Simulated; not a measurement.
# C2H2F3: single point in a Gaussian basis from a Python script

Wanted for C2H2F3: a single point in a Gaussian basis. SMILES: F[CH]C(F)F.

Computed with the Python package of the program. Level of theory: B3LYP/6-31G*.

**1. The system**

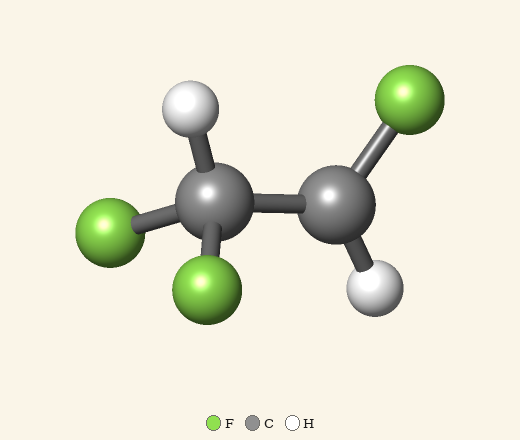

The starting structure, viewed from a chosen angle; fluorine green, carbon grey, hydrogen white.

The script holds or builds the structure itself.

**2. The code**

Contents of energy.py:

```python
# -*- coding: utf-8 -*-
"""Electronic structure of the C2H2F3 molecule."""

from dataclasses import dataclass

import dft as az
from ase import Atoms
import numpy as np


@dataclass(frozen=True)
class Settings:
    basis: str = "6-31G*"
    functional: str = "b3lyp"


opts = Settings()

atoms = Atoms(["F", "C", "C", "F", "F", "H", "H"], positions=[
    [-1.629, -1.0181, 0.2435],
    [-0.8484, 0.0311, -0.0915],
    [0.5827, -0.0483, 0.053],
    [1.3124, 0.1525, -1.1287],
    [1.0679, 0.9231, 0.875],
    [-1.3769, 0.9061, -0.4721],
    [0.9526, -1.0143, 0.4751],
])
c2h2f3 = az.Crystal.molecule_from_ase(atoms)

calc = (
    c2h2f3.calculation()
    .basis(gaussian=opts.basis)
    .functional(opts.functional)
    .spin("collinear", total=1)
    .forces()
)
done = calc.run()
summary = done.report

print(f"E = {summary['free_energy_ev']:.6f} eV = {summary['free_energy_ev'] / 27.211386246:.7f} Ha")
print("converged:", summary["converged"], " doubts:", summary["published_state_doubts"] or "none")

field = summary["mean_field"]
print("<S^2> =", round(abs(field["state"]["spin_squared"]), 4), " all-electron relativity setting:", field["relativity"])
print("passes:", field["passes"])
if "symmetry" in field:
    print("occupied orbitals by irrep:", field["symmetry"]["occupied"])

symbols = [site.symbol for site in c2h2f3.cartesian_sites]
forces = np.array(summary["forces_ev_ang"])
print("largest force", round(float(np.linalg.norm(forces, axis=1).max()), 4), "eV/A, rms", round(float(np.sqrt((forces ** 2).mean())), 4))

charges = summary["charge_distribution"]
print("dipole moment", round(4.803205 * float(np.linalg.norm(charges["dipole_moment_e_ang"])), 3), "D")
print("Mulliken:", [(s, round(q, 3)) for s, q in zip(symbols, charges["mulliken_charges_e"])])
```

**3. The input behind the calls**

The package turns the script's settings into the engine's input:

```yaml
crystal:
  periodic: [false, false, false]
  atoms:
    - { symbol: F, position_ang: [-1.629, -1.0181, 0.2435] }
    - { symbol: C, position_ang: [-0.8484, 0.0311, -0.0915] }
    - { symbol: C, position_ang: [0.5827, -0.0483, 0.053] }
    - { symbol: F, position_ang: [1.3124, 0.1525, -1.1287] }
    - { symbol: F, position_ang: [1.0679, 0.9231, 0.875] }
    - { symbol: H, position_ang: [-1.3769, 0.9061, -0.4721] }
    - { symbol: H, position_ang: [0.9526, -1.0143, 0.4751] }
basis:
  gaussian:
    orbitals: "6-31G*"
hamiltonian:
  xc: b3lyp
magnetization:
  spin_polarized: true
  initial_magnetization: 1.0
output:
  forces: true
```

**4. Running it**

On the command line:

```bash
> python energy.py
```

What it wrote:

```text
E = -10254.524706 eV = -376.8468322 Ha
converged: True  doubts: none
<S^2> = 0.7535  all-electron relativity setting: none
passes: {'evaluations': 15, 'products': 14}
occupied orbitals by irrep: [{'A': 21}, {'A': 20}]
largest force 2.9121 eV/A, rms 0.814
dipole moment 1.128 D
Mulliken: [('F', -0.237), ('C', 0.105), ('C', 0.4), ('F', -0.3), ('F', -0.279), ('H', 0.173), ('H', 0.139)]
```

Run time: 2.6 s. Hardware: 1 thread of Intel Xeon 6975P-C (Granite Rapids), shared host; peak memory 0.26 GiB.

**5. What the engine kept of the run**

The report of the run holds:

| item | value |
| --- | --- |
| SCF cycles in all | 18 |
| orbitals | 79 |
| total energy (eV) | -10254.52471 |

**6. Results**

| quantity | value |
| --- | --- |
| total energy | -10254.5247 eV |
| largest force | 2.912 eV/Å |
| dipole moment | 1.13 D |
| <S²> of the mean field (pure state) | 0.754 (0.75) |

In words: Forces reach 2.91 eV/Å, so the atoms aren't at rest. Total energies depend on the basis set; only differences at equal settings carry meaning. The geometry is a force-field or estimated start, not a minimum of this method, and the basis set is short of its limit. The species is open-shell (spin multiplicity 2). b3lyp holds the VWN-RPA fit, as in Gaussian; the form of ORCA and Turbomole is b3lyp5.
